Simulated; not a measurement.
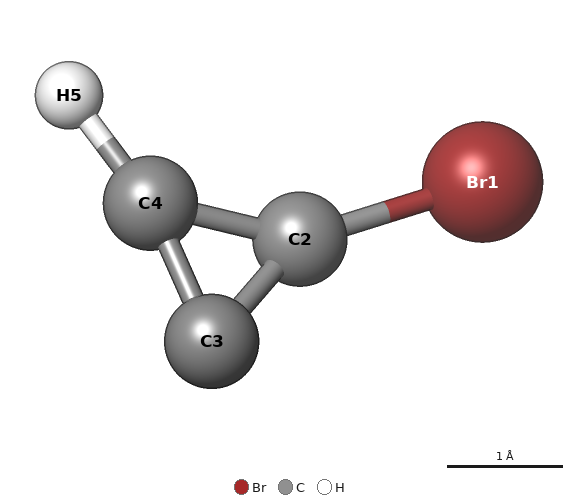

(Drawn from a calculation with the program.)

The atoms are numbered. Geometry: atoms displaced at random (about 0.13 Å) from a stationary point of GFN2-xTB.

Give the bond lengths.

```
  bond  length (Å)        order
Br1–C2       1.776       single
 C2–C3       1.401  delocalised
 C2–C4       1.393  delocalised
 C3–C4       1.380  delocalised
 C4–H5       1.199       single
```

The run behind this (5 atoms in its input) took 50 s of wall time on 4 threads (processor not recorded). The program was a development build.
